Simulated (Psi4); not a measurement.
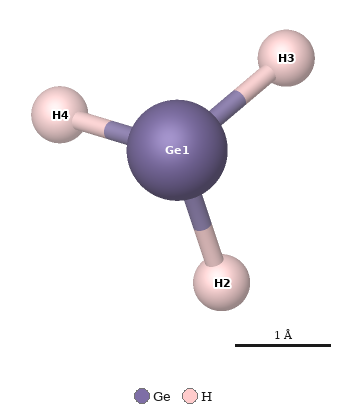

The structure (ball-and-stick view, seen on its broad side; atoms are numbered from 1 in the order of the input). Sticks mark near contacts. Bond lengths as drawn: Ge–H 1.75 to 1.76 Å.

Run report: GeH3 (charge −1), field calculation

The run: field calculation of GeH3, charge −1, SMILES [H][Ge-]([H])[H]. Method and program: mPW1B95/def2-QZVPP, RKS, in an applied electric field (Psi4 1.11).

The geometry comes from this level: GFN2-xTB.

Input (run.py)
```python
import psi4

psi4.set_memory(1600000000)
psi4.set_num_threads(1)
psi4.core.set_output_file('run.log', False)

geom = psi4.geometry("""
-1 1
Ge    -0.007520     0.005800     0.768010
H      1.421950    -0.031460    -0.244430
H     -0.677460     1.249470    -0.271720
H     -0.736970    -1.223820    -0.251850
symmetry c1
no_reorient
no_com
""")

psi4.set_options(dict(perturb_h=True, perturb_with='dipole', perturb_dipole=[-0.0, -0.0, -0.001]))

result = psi4.energy('mpw1b95/def2-QZVPP')
print('E =', round(result, 9))
```

Run on 1 thread of Intel Xeon (Granite Rapids), 192 GiB of memory available, shared host.

Command:
```bash
python run.py
```

The program's output
```
=> Loading Basis Set <=

    Name: DEF2-QZVPP
    Role: ORBITAL
    Keyword: BASIS

         ---------------------------------------------------------
                                   SCF
                              RKS Reference
                        1 Threads,   1525 MiB Core
         ---------------------------------------------------------

  ==> Geometry <==

    Molecular point group: c1
    Full point group: C1

    Geometry (in Angstrom), charge = -1, multiplicity = 1:

       Center              X                  Y                   Z               Mass
    ------------   -----------------  -----------------  -----------------  -----------------
         GE          -0.007520000000     0.005800000000     0.768010000000    73.921177761000
         H            1.421950000000    -0.031460000000    -0.244430000000     1.007825032230
         H           -0.677460000000     1.249470000000    -0.271720000000     1.007825032230
         H           -0.736970000000    -1.223820000000    -0.251850000000     1.007825032230

  Running in c1 symmetry.

  Rotational constants: A =      2.74918  B =      0.35981  C =      0.35949 [cm^-1]
  Rotational constants: A =  82418.21913  B =  10786.84057  C =  10777.18901 [MHz]
  Nuclear repulsion =   29.560020795655443

  Charge       = -1
  Multiplicity = 1
  Electrons    = 36
  Nalpha       = 18
  Nbeta        = 18

  ==> Algorithm <==

  SCF Algorithm Type is DF.
  DIIS enabled.
  MOM disabled.
  Fractional occupation disabled.
  Guess Type is SAD.
  Energy threshold   = 1.00e-06
  Density threshold  = 1.00e-06
  Integral threshold = 1.00e-12

  ==> Primary Basis <==

  Basis Set: DEF2-QZVPP
    Blend: DEF2-QZVPP
    Number of shells: 57
    Number of basis functions: 179
    Number of Cartesian functions: 216
    Spherical Harmonics?: true
    Max angular momentum: 4

  ==> DFT Potential <==

   => LibXC <=

    Version 7.1.2

   => Composite Functional: MPW1B95 <=

    mPW1B95 Hyb-GGA Exchange-Correlation Functional

    Deriv               =              1
    GGA                 =           TRUE
    Meta                =           TRUE

    Exchange Hybrid     =           TRUE
    MP2 Hybrid          =          FALSE

   => Exchange Functionals <=

    0.6900   mPW91 of Adamo & Barone

   => Exact (HF) Exchange <=

    0.3100               HF

   => Correlation Functionals <=

    1.0000   Becke correlation 95

   => LibXC Density Thresholds  <==

    XC_HYB_MGGA_XC_MPW1B95:  1.00E-14

   => Molecular Quadrature <=

    Radial Scheme          =       TREUTLER
    Pruning Scheme         =           NONE
    Nuclear Scheme         =       TREUTLER

    Blocking Scheme        =         OCTREE
    BS radius alpha        =              1
    Pruning alpha          =              1
    Radial Points          =             75
    Spherical Points       =            302
    Total Points           =          87907
    Total Blocks           =            713
    Max Points             =            256
    Max Functions          =            179
    Weights Tolerance      =       1.00E-15

   => Loading Basis Set <=

    Name: (DEF2-QZVPP AUX)
    Role: JKFIT
    Keyword: DF_BASIS_SCF

  ==> Integral Setup <==

  DFHelper Memory: AOs need 0.085 GiB; user supplied 0.219 GiB.
  SCF_SUBTYPE=INCORE selected. In-core MEM_DF algorithm will be used.
  Using in-core AOs.

  ==> MemDFJK: Density-Fitted J/K Matrices <==

    J tasked:                   Yes
    K tasked:                   Yes
    wK tasked:                   No
    Memory [MiB]:               223
    Algorithm:                 Core
    Schwarz Cutoff:           1E-12
    Mask sparsity (%):       0.0000
    Fitting Condition:        1E-10

   => Auxiliary Basis Set <=

  Basis Set: (DEF2-QZVPP AUX)
    Blend: DEF2-UNIVERSAL-JKFIT
    Number of shells: 78
    Number of basis functions: 320
    Number of Cartesian functions: 431
    Spherical Harmonics?: true
    Max angular momentum: 5

  Cached 100.0% of DFT collocation blocks in 0.899 [GiB].

  Perturbing V by -0.001000 mu(z).
  Minimum eigenvalue in the overlap matrix is 4.6559334980E-04.
  Reciprocal condition number of the overlap matrix is 7.5797528924E-05.
    Using symmetric orthogonalization.

  ==> Pre-Iterations <==

  SCF Guess: Superposition of Atomic Densities via on-the-fly atomic UHF (no occupation information).

   -------------------------
    Irrep   Nso     Nmo
   -------------------------
     A        179     179
   -------------------------
    Total     179     179
   -------------------------

  ==> Iterations <==

                           Total Energy        Delta E     RMS |[F,P]|

   @DF-RKS iter SAD: -2075.40621858452687   -2.07541e+03   0.00000e+00
   @DF-RKS iter   1: -2076.85107323629791   -1.44485e+00   2.09758e-02 ADIIS/DIIS
   @DF-RKS iter   2: -2011.60161089034841    6.52495e+01   6.35291e-02 ADIIS/DIIS
   @DF-RKS iter   3: -2078.93771301851575   -6.73361e+01   7.94940e-03 ADIIS/DIIS
   @DF-RKS iter   4: -2079.11642002203916   -1.78707e-01   9.89994e-04 ADIIS/DIIS
   @DF-RKS iter   5: -2079.13860834808975   -2.21883e-02   2.29625e-04 ADIIS/DIIS
   @DF-RKS iter   6: -2079.14007148070277   -1.46313e-03   6.81624e-05 DIIS
   @DF-RKS iter   7: -2079.14012205740937   -5.05767e-05   2.25158e-05 DIIS
   @DF-RKS iter   8: -2079.14012446691822   -2.40951e-06   6.20171e-06 DIIS
   @DF-RKS iter   9: -2079.14012465850328   -1.91585e-07   2.91182e-07 DIIS
  Energy and wave function converged.

  ==> Post-Iterations <==

   Electrons on quadrature grid:
      Ntotal   =   36.0000066493 ; deviation = 6.649e-06

    Orbital Energies [Eh]
    ---------------------

    Doubly Occupied:

       1A   -399.403856     2A    -49.832348     3A    -44.298180
       4A    -44.298177     5A    -44.297311     6A     -6.084514
       7A     -4.231821     8A     -4.231818     9A     -4.228756
      10A     -1.012108    11A     -1.012106    12A     -1.009604
      13A     -1.009594    14A     -1.008092    15A     -0.293769
      16A     -0.087037    17A     -0.086529    18A     -0.021515

    Virtual:

      19A      0.204361    20A      0.213797    21A      0.214020
      22A      0.311127    23A      0.311327    24A      0.321886
      25A      0.415508    26A      0.415569    27A      0.417526
      28A      0.421206    29A      0.421221    30A      0.449815
      31A      0.457052    32A      0.579266    33A      0.579997
      34A      0.737267    35A      0.751984    36A      0.753233
      37A      0.861713    38A      0.863332    39A      0.874976
      40A      0.892549    41A      1.009475    42A      1.010113
      43A      1.046071    44A      1.073429    45A      1.073752
      46A      1.074474    47A      1.138194    48A      1.161566
      49A      1.162594    50A      1.185338    51A      1.194329
      52A      1.194653    53A      1.234682    54A      1.246185
      55A      1.248278    56A      1.308078    57A      1.409306
      58A      1.411666    59A      1.615467    60A      1.641027
      61A      1.642806    62A      1.952411    63A      1.968475
      64A      1.970089    65A      1.991355    66A      1.993740
      67A      2.041467    68A      2.168224    69A      2.169379
      70A      2.170832    71A      2.189316    72A      2.206084
      73A      2.207887    74A      2.255788    75A      2.350889
      76A      2.367189    77A      2.367806    78A      2.444815
      79A      2.447930    80A      2.501603    81A      2.592445
      82A      2.593776    83A      2.601509    84A      2.642304
      85A      2.643985    86A      2.705739    87A      2.719587
      88A      2.730836    89A      2.734031    90A      2.968656
      91A      2.971486    92A      3.003424    93A      3.104631
      94A      3.105057    95A      3.226881    96A      3.227794
      97A      3.241905    98A      3.265717    99A      3.303522
     100A      3.397806   101A      3.401521   102A      3.729337
     103A      3.744391   104A      3.748340   105A      4.065802
     106A      4.067195   107A      4.951470   108A      5.488246
     109A      5.599254   110A      5.601185   111A      6.005967
     112A      6.017184   113A      6.017264   114A      6.029139
     115A      6.035520   116A      6.036188   117A      6.043146
     118A      6.109641   119A      6.111570   120A      6.150064
     121A      6.150335   122A      6.183298   123A      6.208796
     124A      6.209522   125A      6.230126   126A      6.348823
     127A      6.351195   128A      6.355807   129A      6.392889
     130A      6.393359   131A      6.467784   132A      7.289035
     133A      7.396209   134A      7.397210   135A      7.398082
     136A      7.419039   137A      7.420248   138A      7.430480
     139A      7.586970   140A      7.598322   141A      7.600366
     142A      7.860477   143A      7.861492   144A      7.863655
     145A      7.882311   146A      7.886283   147A      7.900865
     148A      8.096212   149A      8.096719   150A      8.183091
     151A      8.241639   152A      8.242319   153A      8.258440
     154A      8.528506   155A      8.530310   156A      8.540628
     157A      8.598369   158A      8.690843   159A      8.694446
     160A      8.757451   161A      8.772410   162A      8.773345
     163A      9.389261   164A      9.469669   165A      9.475235
     166A     18.934883   167A     24.798572   168A     24.843519
     169A     24.848165   170A     24.848588   171A     24.966713
     172A     24.973206   173A     24.975738   174A     62.841045
     175A    200.444737   176A    200.609990   177A    200.619040
     178A    210.914044   179A   1264.593275

    Final Occupation by Irrep:
              A
    DOCC [    18 ]
    NA   [    18 ]
    NB   [    18 ]

  @DF-RKS Final Energy: -2079.14012465850328

   => Energetics <=

    Nuclear Repulsion Energy =             29.5600207956554435
    One-Electron Energy =               -2964.7023222704001455
    Two-Electron Energy =                 912.2205979588744640
    DFT Exchange-Correlation Energy =     -56.2184211426329128
    Empirical Dispersion Energy =           0.0000000000000000
    VV10 Nonlocal Energy =                  0.0000000000000000
    Total Energy =                      -2079.1401246585032823

Computation Completed

Properties will be evaluated at   0.000000,   0.000000,   0.000000 [a0]

Properties computed using the SCF density matrix

 Multipole Moments:

 ------------------------------------------------------------------------------------
     Multipole            Electronic (a.u.)      Nuclear  (a.u.)        Total (a.u.)
 ------------------------------------------------------------------------------------

 L = 1.  Multiply by 2.5417464519 to convert [e a0] to [Debye]
 Dipole X            :          0.4485316           -0.4405330            0.0079987
 Dipole Y            :         -0.3422255            0.3397539           -0.0024716
 Dipole Z            :        -45.4866260           44.9912043           -0.4954216
 Magnitude           :                                                    0.4954924

 ------------------------------------------------------------------------------------

	total time  =          8 seconds =       0.13 minutes
```

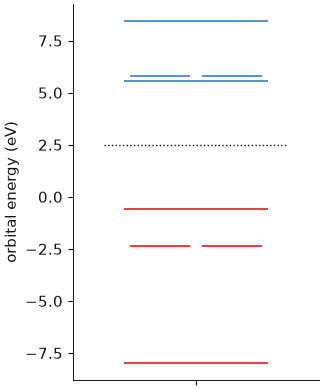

Orbital energies near the frontier; the dotted line parts filled from empty levels, and levels within 0.02 eV of each other stand side by side. Highest filled −0.59 eV, lowest empty 5.56 eV, 6.15 eV apart.

Results in brief

| quantity | value |
| --- | --- |
| outcome | converged |
| total energy | −2079.140125 hartree |
| basis functions | 179 |
| HOMO | −0.59 eV |
| LUMO | 5.56 eV |
| wall time | 8.7 s |
| peak memory | 1.2 GiB |
